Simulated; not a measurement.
# Barriers and T(E) in SiC/Cd, part 5 of 6

Wanted: barrier heights, local density of states and T(E) for SiC/Cd. The semiconductor is SiC zinc blende(111), undoped, with its far face capped by hydrogen, and the metal is Cd hcp(0001), with SiC wurtzite(0001) between them (whole bilayers). After relaxation the nearest pair at the metal is Cd–Si at 3.09 Å, at a slant. The common net has a side of 3.09 Å, which strains the semiconductor by -0.2 %, the layer between by +0.0 % and the metal by +2.0 %, against typed lattice constants near PBE's. The first steps treat the bulk crystals alone.

PBE DFT, plane waves, PAW files (the session's first sound run).

So far, transmission at the Fermi level (a spin, zone mean): step 5 (the contact's transmission, atomic planes in the barrier 8 …) 7.2e-4. Also channels of the lower lead: step 5 0.00926.

### 6. T(E) from the semiconductor into the metal, atomic planes in the barrier 16, gap between the electrodes 22.88 Å

Level of this step: PBE DFT, plane waves, PAW files; ballistic transmission by layer matching between semi-infinite leads.

System of this step: SiC/Cd. The cell holds 43 atoms: 15 C, 15 Si, 12 Cd and 1 H. Cell: a = 3.090 Å, b = 3.090 Å, c = 84.845 Å, α = 90.0°, β = 90.0°, γ = 120.0°. Regions: left electrode, 14 atoms (7 C and 7 Si); barrier, 16 atoms (8 C and 8 Si); right electrode, 12 atoms (12 Cd). Vacuum lies along c.

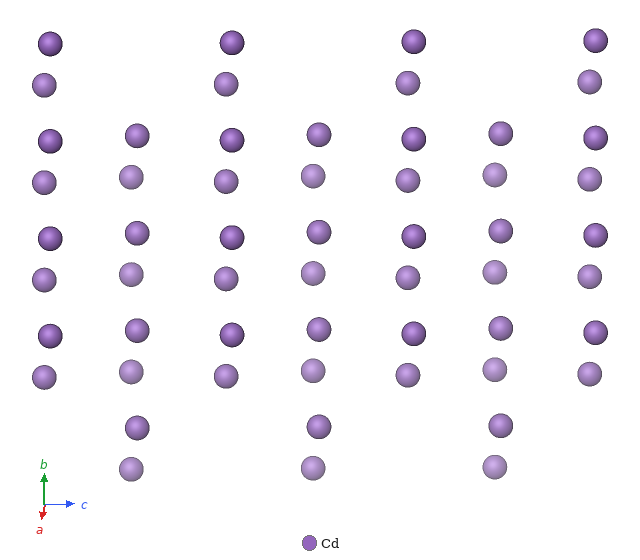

The cell of this step (carbon teal, silicon orange, cadmium purple, hydrogen red). Drawn is a stretch of 17 Å of the 71 Å that the atoms span along c, seen along the normal of the bc plane, with neighbouring cells across it.

A thicker layer between them.

Input file input.yaml:

```yaml
crystal:
  lattice:
    - [3.09, 0.0, 0.0]
    - [-1.545, 2.6760184977, 0.0]
    - [0.0, 0.0, 84.8450886022]
  atoms:
    - { symbol: C, position: [0.66666667, 0.33333333, 0.095468107] }
    - { symbol: Si, position: [0.0, 0.0, 0.102930599] }
    - { symbol: C, position: [0.0, 0.0, 0.1252831915] }
    - { symbol: Si, position: [0.33333333, 0.66666667, 0.1327456835] }
    - { symbol: C, position: [0.33333333, 0.66666667, 0.1550982761] }
    - { symbol: Si, position: [0.66666667, 0.33333333, 0.162560768] }
    - { symbol: C, position: [0.66666667, 0.33333333, 0.1849133606] }
    - { symbol: Si, position: [0.0, 0.0, 0.1923758525] }
    - { symbol: C, position: [0.0, 0.0, 0.2147284451] }
    - { symbol: Si, position: [0.33333333, 0.66666667, 0.222190937] }
    - { symbol: C, position: [0.33333333, 0.66666667, 0.2445435296] }
    - { symbol: Si, position: [0.66666667, 0.33333333, 0.2520060216] }
    - { symbol: C, position: [0.66666667, 0.33333333, 0.2743536892] }
    - { symbol: Si, position: [0.0, 0.0, 0.2818056625] }
    - { symbol: C, position: [0.0, 0.0, 0.3041693115] }
    - { symbol: Si, position: [0.33333333, 0.66666667, 0.3116657236] }
    - { symbol: C, position: [0.33333333, 0.66666667, 0.3341099355] }
    - { symbol: Si, position: [0.0, 0.0, 0.3415922769] }
    - { symbol: C, position: [0.0, 0.0, 0.3640448639] }
    - { symbol: Si, position: [0.33333333, 0.66666667, 0.3715227517] }
    - { symbol: C, position: [0.33333333, 0.66666667, 0.3940804292] }
    - { symbol: Si, position: [0.0, 0.0, 0.4015627706] }
    - { symbol: C, position: [0.0, 0.0, 0.4240153576] }
    - { symbol: Si, position: [0.33333333, 0.66666667, 0.4314932454] }
    - { symbol: C, position: [0.33333333, 0.66666667, 0.4540509229] }
    - { symbol: Si, position: [0.0, 0.0, 0.4615332644] }
    - { symbol: C, position: [0.0, 0.0, 0.4839858513] }
    - { symbol: Si, position: [0.33333333, 0.66666667, 0.4914637391] }
    - { symbol: C, position: [0.33333333, 0.66666667, 0.5140214166] }
    - { symbol: Si, position: [0.0, 0.0, 0.5217707361] }
    - { symbol: Cd, position: [0.33333333, 0.66666667, 0.5515212481] }
    - { symbol: Cd, position: [0.66666667, 0.33333333, 0.58178242] }
    - { symbol: Cd, position: [0.33333333, 0.66666667, 0.6119105473] }
    - { symbol: Cd, position: [0.66666667, 0.33333333, 0.645864564] }
    - { symbol: Cd, position: [0.33333333, 0.66666667, 0.6798185807] }
    - { symbol: Cd, position: [0.66666667, 0.33333333, 0.7137725974] }
    - { symbol: Cd, position: [0.33333333, 0.66666667, 0.7477266141] }
    - { symbol: Cd, position: [0.66666667, 0.33333333, 0.7816806308] }
    - { symbol: Cd, position: [0.33333333, 0.66666667, 0.8156346475] }
    - { symbol: Cd, position: [0.66666667, 0.33333333, 0.8495886642] }
    - { symbol: Cd, position: [0.33333333, 0.66666667, 0.8835426809] }
    - { symbol: Cd, position: [0.66666667, 0.33333333, 0.9174966976] }
    - { symbol: H, position: [0.66666667, 0.33333333, 0.0825033024] }
kpoints:
  mp_grid: { grid: [12, 12, 1] }
scf:
  occupations: { method: fermi_dirac, width: 0.1 }
  max_iter: 150
hamiltonian:
  xc: pbe
efield:
  axis: 3
  dipole_correction: true
output:
  transmission:
    kmesh: [18, 18]
    e_range: [-2.5, 2.5]
    de: 0.05
    leads: [[5, 7], [36, 38]]
  dos: { projected: true, e_range: [-6, 5], de: 0.05 }
  write_potential: true
  write_density: true
  volumetric_format: npy
```

Command:

```console
dft run input.yaml --threads 4 --pin off --max-ram 16384MiB --backend cpu --events-out ev --progress --plain --runs-dir out
```

Numbers of over 12 decimals in the logs are rounded to 6 here.

Output:

```text
[...]
Crystal: 43 atoms, lattice volume = 701.575 Å³
Basis set: ecut = 420 eV, 13639 PW (Γ)
Bands: 224, of which v1, the nominal top of the filled ones, is band 181 counted from 1 (180 counted from 0)
Symmetry: 6 space group operations
[...]
k-points: 19 of 144 (time reversal used)
[...]
SCF iter   1: F=—  HF=-112375.726418 eV  |F-HF|=—  |Δ(HF+E_count)|=         —  Δρ=2.88e-3  dr2=8.90e0  ethr=1.77e-3  p=-0.031 e·Å  D=-8.08e-3 V/Å  ΔV_dip=0.69 eV  dr2_dipole=6.24e0  V_vac-E_F(+/−)=3.19/2.74 eV  ⟨swp⟩=8.2  Hψ=18840  notcnv=0  defer=317
[...]
SCF iter  25: F=-112375.634235 eV  HF=-112375.634235 eV  |F-HF|=3.96e-9  |Δ(HF+E_count)|=  5.82e-11  Δρ=1.20e-7  dr2=1.62e-9  ethr=1.50e-11  p=-0.043 e·Å  D=-1.11e-2 V/Å  ΔV_dip=0.94 eV  dr2_dipole=1.89e-9  V_vac-E_F(+/−)=3.54/2.82 eV  ⟨swp⟩=1.0  Hψ=8224  notcnv=0
[...]
SCF 1 converged in 25 iterations: F = -112375.634235 eV  dr2 = 1.62e-9
[...]
transmission: 284 of 2812 steps passed
transmission: 564 of 2812 steps passed
[...]
transmission: 2812 of 2812 steps passed
[...]
SCF converged after 25 iterations
an eigenvalue changed by more than its tolerance at an iteration that met the thresholds in force, so the SCF went on 1 time: the last check found none over its tolerance
Free energy (F): -112375.634235 eV
[...]
Internal energy: -112375.486748 eV  (E = F + TS)
E sigma→0 (E₀):  -112375.560491 eV
Entropy (-TS):   -0.147487 eV (-3.430 meV/atom)
Fermi energy:    9.707684 eV
Dipole field:    D = -0.011105 V/Å  (p = -0.043056 e·Å, saw-weighted, corrected)
Work function:   Φ+ = 3.5372 eV (in doubt: plateau slope 1.7e0 eV/Å)   Φ− = 2.8234 eV (in doubt: plateau slope 3.9e-2 eV/Å)
[...]
--- Band table (eV; the first three rows and the last of 19) ---
  k-point 0: bands = [... 177 lower, 8.1986, 8.2492, 8.2492, 8.3794, 8.3794, 9.0679, 10.0656, 11.0457, ... 39 higher]
  k-point 1: bands = [... 177 lower, 8.0189, 8.1206, 8.1712, 8.3036, 8.3417, 9.2236, 10.2110, 11.1792, ... 39 higher]
  k-point 2: bands = [... 177 lower, 7.8905, 7.9344, 8.0813, 8.2087, 8.8076, 9.6801, 10.6317, 11.5590, ... 39 higher]
  k-point 18: bands = [... 177 lower, 10.0257, 10.0950, 10.1544, 10.2218, 10.3510, 10.3887, 10.5747, 10.6295, ... 39 higher]
--- Transmission ---
  basis      : 73 plane waves across, 76 finite elements along
  points     : 37, standing for a mesh of 18 x 18
[...]
channels       : 9.259259e-3 a spin
[...]
slowest decay  : 0.0623 /Å at (0.4444, 0.0000)
[...]
channels       : 7.191358e-1 a spin
[...]
slowest decay  : 0.0431 /Å at (0.2778, 0.0556)
  junction   : crystal 0 to crystal 1, 19.48 to 62.00 Å
    transmission   : 3.206968e-6 a spin
[...]
```

The job ended after 5.5 min (4 threads of Arm Neoverse V2, shared host; peak memory 5 GiB; 22 min of CPU time).

This step gave:

- free energy: -112375.6342 eV
- Fermi energy: 9.708 eV
- transmission at the Fermi level (a spin, zone mean): 3.21e-6
- potential step in the lower lead: 66 meV
- potential step in the upper lead: 13.7 meV

One spin. Table of transmission, zone mean by energy, zero at the Fermi level:

```
energy (eV)  transmission, zone mean
    -2.5000                    0.139
    -2.2500                   0.0453
    -2.0000                   0.0450
    -1.7500                   0.0141
    -1.5000                   4.2e-4
    -1.2500                        0
    -1.0000                        0
    -0.7500                        0
    -0.5000                        0
    -0.2500                        0
     0.0000                   3.2e-6
     0.2500                   2.8e-5
     0.5000                   5.7e-5
     0.7500                   1.2e-4
     1.0000                   2.0e-4
     1.2500                   4.0e-4
     1.5000                  0.00695
     1.7500                   0.0490
     1.9000                    0.171
     2.0000                    0.183
     2.2500                    0.211
     2.3500                    0.269
     2.5000                    0.189
```

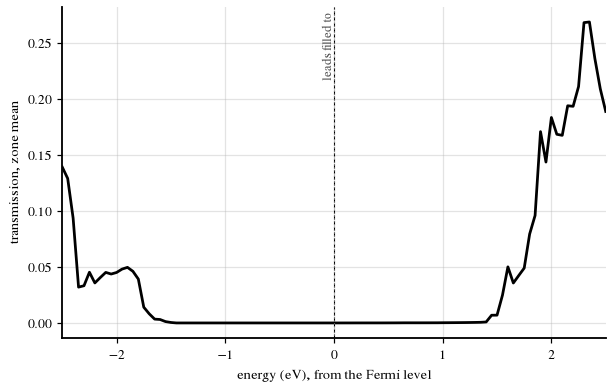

Transmission, zone mean, plotted against energy.

One spin. Table of open channels, zone mean by energy, zero at the Fermi level:

```
energy (eV)  lower lead  upper lead
    -2.5000        1.09       0.725
    -2.2500        0.75       0.744
    -2.0000       0.472       0.753
    -1.7500       0.324       0.781
    -1.5000      0.0648       0.781
    -1.2500           0       0.818
    -1.0000           0       0.744
    -0.7500           0       0.744
    -0.5000           0       0.725
    -0.2500           0       0.633
     0.0000     0.00926       0.719
     0.2500      0.0648       0.904
     0.5000       0.120       0.985
     0.7500       0.176        1.00
     1.0000       0.231        1.05
     1.2500       0.343        1.13
     1.5000       0.361        1.21
     1.7500       0.528        1.28
     2.0000       0.602        1.20
     2.2500       0.639        1.29
     2.5000       0.843        1.38
```

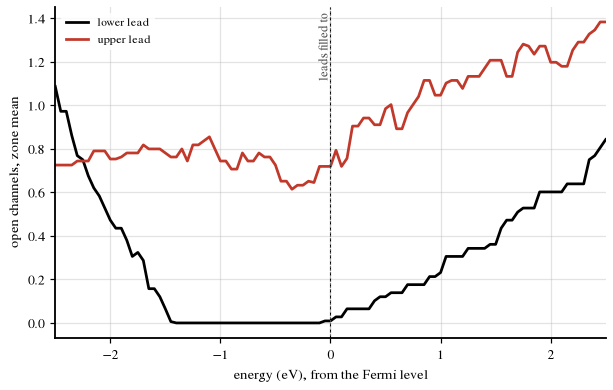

Open channels, zone mean, plotted against energy.

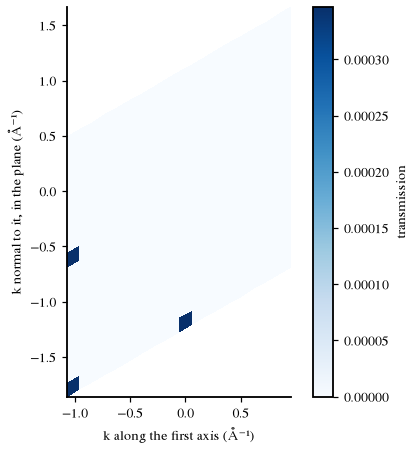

Transmission over k1 and k2. At 0.0000 eV from the Fermi level.

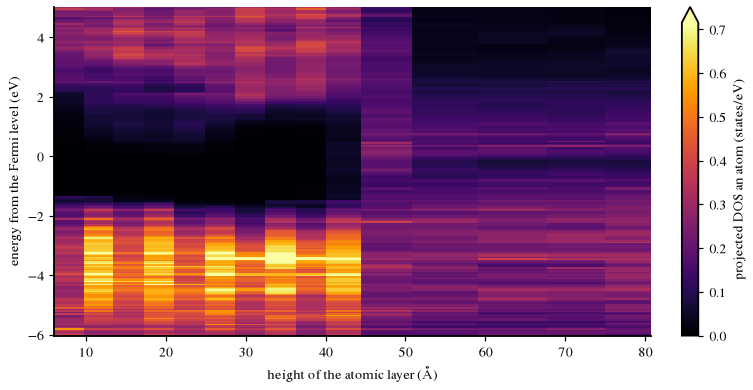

Projected DOS an atom over height of the atomic layer and energy from the Fermi level. Layers: H C Si C Si C Si C Si C Si C Si C Si C Si C Si C Si C Si C Si C Si C Si C Si Cd Cd Cd Cd Cd Cd Cd Cd Cd Cd Cd Cd; projections on atoms miss part of the total, and the computed bands can run out at the top of the range; a column is the mean of 3 neighbouring layers, the last of those left over.

The semiconductor's channels close between -1.45 and -0.05 eV. In the worse lead the potential repeats within 66 meV, which the program flags as too much for a lead, so a field runs through the lead, as a polar stacking gives, or the lead is short. At one or more of this run's solves the program warned of density in the dipole ramp over its bound, where dipole, forces and levels can be off.

### 7. The first cell with another functional

This step: LDA DFT, plane waves, PAW files; ballistic transmission by layer matching between semi-infinite leads.

System of this step: SiC/Cd. The cell holds 35 atoms: 11 C, 11 Si, 12 Cd and 1 H. Cell: a = 3.090 Å, b = 3.090 Å, c = 74.669 Å, α = 90.0°, β = 90.0°, γ = 120.0°. Regions: left electrode, 14 atoms (7 C and 7 Si); barrier, 8 atoms (4 C and 4 Si); right electrode, 12 atoms (12 Cd). Vacuum lies along c.

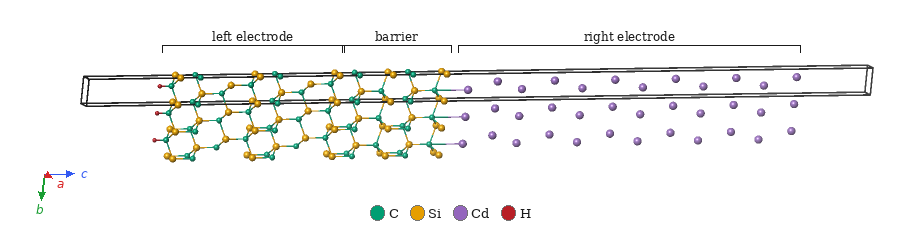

The cell of this step (carbon teal, silicon orange, cadmium purple, hydrogen red). Bonds to atoms that aren't drawn are left out. 1×3×1 cells are drawn. Some periodic images of atoms are drawn too.

The first cell is run again with another functional of like gap, which tests the alignment more than the gap.

Input file input.yaml:

```yaml
crystal:
  lattice:
    - [3.09, 0.0, 0.0]
    - [-1.545, 2.6760184977, 0.0]
    - [0.0, 0.0, 74.6686848955]
  atoms:
    - { symbol: C, position: [0.66666667, 0.33333333, 0.1084792107] }
    - { symbol: Si, position: [0.0, 0.0, 0.1169587466] }
    - { symbol: C, position: [0.0, 0.0, 0.1423577166] }
    - { symbol: Si, position: [0.33333333, 0.66666667, 0.1508372525] }
    - { symbol: C, position: [0.33333333, 0.66666667, 0.1762362226] }
    - { symbol: Si, position: [0.66666667, 0.33333333, 0.1847157585] }
    - { symbol: C, position: [0.66666667, 0.33333333, 0.2101147286] }
    - { symbol: Si, position: [0.0, 0.0, 0.2185942645] }
    - { symbol: C, position: [0.0, 0.0, 0.2439932346] }
    - { symbol: Si, position: [0.33333333, 0.66666667, 0.2524727704] }
    - { symbol: C, position: [0.33333333, 0.66666667, 0.2778717405] }
    - { symbol: Si, position: [0.66666667, 0.33333333, 0.2863512764] }
    - { symbol: C, position: [0.66666667, 0.33333333, 0.3117446504] }
    - { symbol: Si, position: [0.0, 0.0, 0.320212234] }
    - { symbol: C, position: [0.0, 0.0, 0.3456237674] }
    - { symbol: Si, position: [0.33333333, 0.66666667, 0.3541418463] }
    - { symbol: C, position: [0.33333333, 0.66666667, 0.3796449223] }
    - { symbol: Si, position: [0.0, 0.0, 0.3881470129] }
    - { symbol: C, position: [0.0, 0.0, 0.4136596054] }
    - { symbol: Si, position: [0.33333333, 0.66666667, 0.4221566354] }
    - { symbol: C, position: [0.33333333, 0.66666667, 0.447788641] }
    - { symbol: Si, position: [0.0, 0.0, 0.4565940953] }
    - { symbol: Cd, position: [0.33333333, 0.66666667, 0.4903992283] }
    - { symbol: Cd, position: [0.66666667, 0.33333333, 0.5247846178] }
    - { symbol: Cd, position: [0.33333333, 0.66666667, 0.5590188304] }
    - { symbol: Cd, position: [0.66666667, 0.33333333, 0.597600353] }
    - { symbol: Cd, position: [0.33333333, 0.66666667, 0.6361818756] }
    - { symbol: Cd, position: [0.66666667, 0.33333333, 0.6747633982] }
    - { symbol: Cd, position: [0.33333333, 0.66666667, 0.7133449209] }
    - { symbol: Cd, position: [0.66666667, 0.33333333, 0.7519264435] }
    - { symbol: Cd, position: [0.33333333, 0.66666667, 0.7905079661] }
    - { symbol: Cd, position: [0.66666667, 0.33333333, 0.8290894887] }
    - { symbol: Cd, position: [0.33333333, 0.66666667, 0.8676710114] }
    - { symbol: Cd, position: [0.66666667, 0.33333333, 0.906252534] }
    - { symbol: H, position: [0.66666667, 0.33333333, 0.093747466] }
kpoints:
  mp_grid: { grid: [12, 12, 1] }
scf:
  occupations: { method: fermi_dirac, width: 0.1 }
  max_iter: 150
hamiltonian:
  xc: lda
efield:
  axis: 3
  dipole_correction: true
output:
  transmission:
    kmesh: [18, 18]
    e_range: [-2.5, 2.5]
    de: 0.05
    leads: [[5, 7], [28, 30]]
  dos: { projected: true, e_range: [-6, 5], de: 0.05 }
  write_potential: true
  write_density: true
  volumetric_format: npy
```

Output:

```text
[...]
Crystal: 35 atoms, lattice volume = 617.428 Å³
Basis set: ecut = 420 eV, 11985 PW (Γ)
Bands: 200, of which v1, the nominal top of the filled ones, is band 165 counted from 1 (164 counted from 0)
Symmetry: 6 space group operations
[...]
k-points: 19 of 144 (time reversal used)
[...]
SCF iter   1: F=—  HF=-106802.135610 eV  |F-HF|=—  |Δ(HF+E_count)|=         —  Δρ=8.08e-3  dr2=7.19e0  ethr=1.77e-3  p=-0.057 e·Å  D=-1.66e-2 V/Å  ΔV_dip=1.24 eV  dr2_dipole=5.16e0  V_vac-E_F(+/−)=3.89/2.71 eV  ⟨swp⟩=7.6  Hψ=16133  notcnv=0  defer=221
[...]
SCF iter  18: F=-106801.952981 eV  HF=-106801.952981 eV  |F-HF|=8.04e-8  |Δ(HF+E_count)|=   1.03e-8  Δρ=4.17e-7  dr2=2.51e-8  ethr=3.04e-11  p=-0.052 e·Å  D=-1.52e-2 V/Å  ΔV_dip=1.13 eV  dr2_dipole=5.51e-8  V_vac-E_F(+/−)=4.11/3.03 eV  ⟨swp⟩=15.3  Hψ=12506  notcnv=0
[...]
SCF 1 converged in 18 iterations: F = -106801.952981 eV  dr2 = 2.51e-8
[...]
transmission: 224 of 2220 steps passed
transmission: 444 of 2220 steps passed
[...]
transmission: 2220 of 2220 steps passed
[...]
SCF converged after 18 iterations
Free energy (F): -106801.952981 eV
[...]
Internal energy: -106801.800666 eV  (E = F + TS)
E sigma→0 (E₀):  -106801.876823 eV
Entropy (-TS):   -0.152316 eV (-4.352 meV/atom)
Fermi energy:    9.185936 eV
Dipole field:    D = -0.015346 V/Å  (p = -0.052362 e·Å, saw-weighted, corrected)
Work function:   Φ+ = 4.1131 eV (in doubt: plateau slope 4.3e-1 eV/Å)   Φ− = 3.0241 eV (in doubt: plateau slope 1.2e-2 eV/Å)
[...]
--- Band table (eV; the first three rows and the last of 19) ---
  k-point 0: bands = [... 161 lower, 7.7104, 7.7477, 7.7477, 7.9045, 7.9045, 8.5688, 9.5643, 10.5461, ... 31 higher]
  k-point 1: bands = [... 161 lower, 7.5523, 7.6023, 7.6845, 7.8318, 7.8497, 8.7249, 9.7095, 10.6785, ... 31 higher]
  k-point 2: bands = [... 161 lower, 7.3616, 7.4622, 7.6146, 7.7349, 8.3192, 9.1823, 10.1287, 11.0539, ... 31 higher]
  k-point 18: bands = [... 161 lower, 9.5666, 9.5673, 9.6714, 9.6998, 9.8724, 9.8952, 9.9967, 10.1725, ... 31 higher]
--- Transmission ---
  basis      : 73 plane waves across, 60 finite elements along
  points     : 37, standing for a mesh of 18 x 18
[...]
channels       : 9.259259e-3 a spin
[...]
slowest decay  : 0.0790 /Å at (0.4444, 0.0000)
[...]
channels       : 7.191358e-1 a spin
[...]
slowest decay  : 0.0221 /Å at (0.4444, 0.0000)
  junction   : crystal 0 to crystal 1, 19.48 to 51.82 Å
    transmission   : 7.599639e-4 a spin
[...]
```

The job ended after 3.6 min (4 threads; peak memory 4 GiB).

Numbers from this step:

* free energy: -106801.9530 eV
* Fermi energy: 9.186 eV
* transmission at the Fermi level (a spin, zone mean): 7.60e-4
* potential step in the lower lead: 49.5 meV
* potential step in the upper lead: 14.8 meV

One spin. Table of transmission, zone mean by energy, zero at the Fermi level:

```
energy (eV)  transmission, zone mean
     -2.500                    0.105
     -2.000                   0.0452
     -1.500                   0.0163
     -1.000                        0
     -0.500                        0
      0.000                   7.6e-4
      0.500                   0.0172
      1.000                   0.0202
      1.500                   0.0528
      2.000                    0.202
      2.350                    0.276
      2.500                    0.262
```

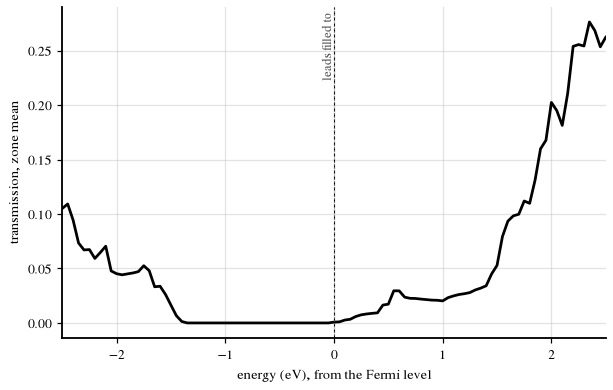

Transmission, zone mean, plotted against energy.

One spin. The open channels, zone mean by energy, zero at the Fermi level:

```
energy (eV)  lower lead  upper lead
     -2.500        1.17       0.707
     -2.000       0.583       0.753
     -1.500       0.157       0.744
     -1.000           0       0.781
     -0.500           0       0.725
      0.000     0.00926       0.719
      0.500       0.120       0.985
      1.000       0.213        1.06
      1.500       0.361        1.17
      2.000       0.602        1.16
      2.500       0.843        1.38
```

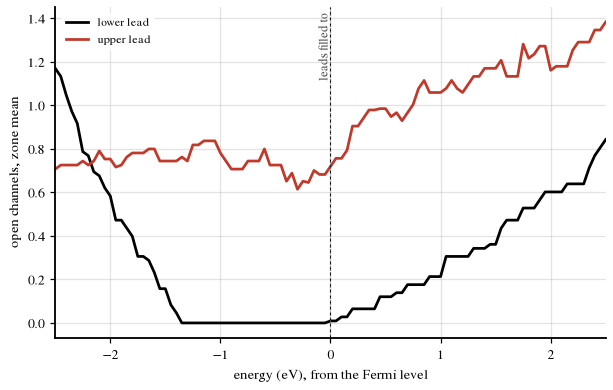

Open channels, zone mean, plotted against energy.

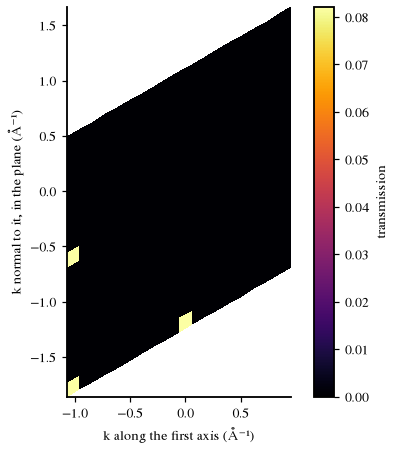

Transmission over k1 and k2. At 0.0000 eV from the Fermi level.

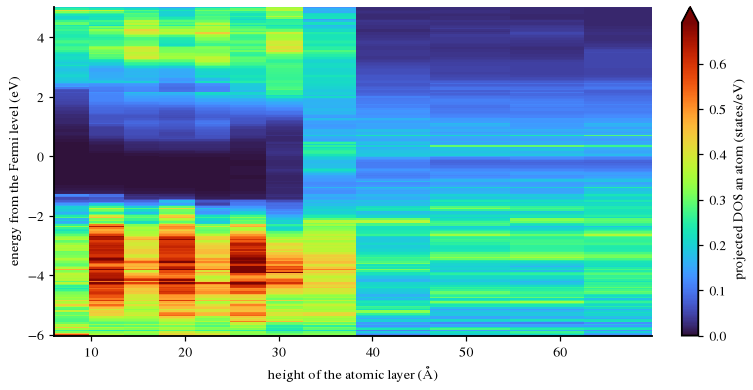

Projected DOS an atom over height of the atomic layer and energy from the Fermi level. Layers: H C Si C Si C Si C Si C Si C Si C Si C Si C Si C Si C Si Cd Cd Cd Cd Cd Cd Cd Cd Cd Cd Cd Cd; projections on atoms miss part of the total, and the computed bands can run out at the top of the range; a column is the mean of 3 neighbouring layers, the last of those left over.

The semiconductor's channels close between -1.40 and +0.00 eV. In the worse lead the potential repeats within 50 meV, which the program flags as too much for a lead, so a field runs through the lead, as a polar stacking gives, or the lead is short. At one or more of this run's solves the program warned of density in the dipole ramp over its bound, where dipole, forces and levels can be off.

(Continued in part 6 of 6.)

[Logs are printed without paths, hosts, clocks, repeated set-up lines and the standing remarks that a program may print on its own settings, such as how far it seeks lower states.]

[Hosts, paths, dates, database ids (printed as entryN), source tags and the programs' standing remarks are cut or masked in the printed files.]
